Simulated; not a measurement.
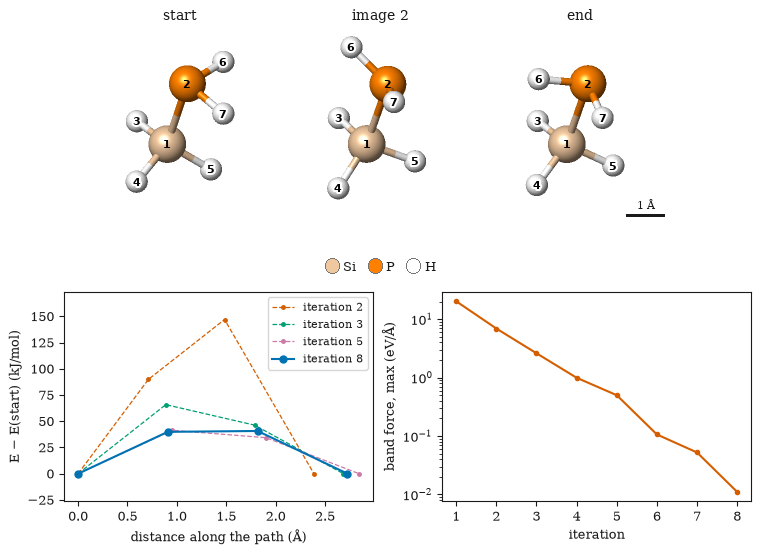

NEB run on SiPH5. Images are numbered from 0 (start) to 3 (end). The plot follows the band through its iterations. The picture is a ball-and-stick view, seen from a free direction.

All numbers below come from an electronic-structure code, RKS r2SCAN/def2-SVP.

Input
```yaml
crystal:
  periodic: [false, false, false]
  atoms:
    - { symbol: Si, position_ang: [-0.630948, -0.358397, -0.389252] }
    - { symbol: P, position_ang: [1.094947, -0.014166, 1.044022] }
    - { symbol: H, position_ang: [-1.856443, -0.622182, 0.421737] }
    - { symbol: H, position_ang: [-0.318416, -1.570606, -1.202872] }
    - { symbol: H, position_ang: [-0.897021, 0.788189, -1.310586] }
    - { symbol: H, position_ang: [0.645243, 1.292077, 1.414487] }
    - { symbol: H, position_ang: [1.962628, 0.485085, 0.022454] }
basis:
  gaussian: { orbitals: def2-SVP }
hamiltonian:
  xc: r2scan
neb:
  order_check: false
  images: 2
  f_tol: 0.03
  max_iterations: 60
  climbing: false
  final_atoms:
    - { symbol: Si, position_ang: [-0.67324877, -0.21601086, -0.42179622] }
    - { symbol: P, position_ang: [0.78968178, 1.00180566, 0.81501756] }
    - { symbol: H, position_ang: [-1.92922882, -0.36820409, 0.37080369] }
    - { symbol: H, position_ang: [-0.16940802, -1.57231229, -0.79665215] }
    - { symbol: H, position_ang: [-0.97677506, 0.54821947, -1.6678855] }
    - { symbol: H, position_ang: [1.05384987, -0.07320276, 1.72095932] }
    - { symbol: H, position_ang: [1.90511902, 0.67970487, -0.0204567] }
  initial_path:
    images:
      - { positions_ang: [[-0.630948, -0.358397, -0.389252], [1.094947, -0.014166, 1.044022], [-1.856443, -0.622182, 0.421737], [-0.318416, -1.570606, -1.202872], [-0.897021, 0.788189, -1.310586], [0.645243, 1.292077, 1.414487], [1.962628, 0.485085, 0.022454]] }
      - { positions_ang: [[-0.62788391, -0.29061965, -0.42492028], [1.10048585, 0.31420542, 0.85827345], [-1.75957058, -0.56546313, 0.47167226], [-0.22837159, -1.50899639, -1.1432], [-1.02115839, 0.73704782, -1.39871659], [0.46924201, 1.14463772, 1.66168673], [2.06724661, 0.16918822, -0.02480556]] }
      - { positions_ang: [[-0.64198416, -0.24315761, -0.43576836], [0.99873077, 0.65286264, 0.78193863], [-1.78383252, -0.48080383, 0.45469449], [-0.17870226, -1.50956516, -1.00779338], [-1.04774308, 0.65705798, -1.51781643], [0.6054443, 0.68954447, 1.76384417], [2.04807695, 0.23406151, -0.03910913]] }
      - { positions_ang: [[-0.67324877, -0.21601086, -0.42179622], [0.78968178, 1.00180566, 0.81501756], [-1.92922882, -0.36820409, 0.37080369], [-0.16940802, -1.57231229, -0.79665215], [-0.97677506, 0.54821947, -1.6678855], [1.05384987, -0.07320276, 1.72095932], [1.90511902, 0.67970487, -0.0204567]] }
```

Launched with:
```bash
dft run input.yaml --threads 1 --pin off --max-ram 2048MiB --backend cpu --events-out ev --progress --plain --runs-dir out
```

Question: Did the band converge, and can the barrier be trusted?

Answer: The run is converged, with reservations. The band converged in 8 iterations. The largest component of the band force went from 20 to 0.011 eV/Å. No image climbed, so unless symmetry puts the highest image on the saddle point, the true maximum along this path can be higher. So few images resolve the path coarsely. The first iteration put the highest image at 397.2 kJ/mol. The barrier is about 40.7 kJ/mol in both directions, with image 2 at the top; the ends have the same energy.

Cost: the r2SCAN/def2-SVP path search behind this (7 atoms in its input) took 36 s of wall time on one thread of Arm Neoverse V2, with a peak memory of 0.11 GiB. The host was shared, and the program was a development build.
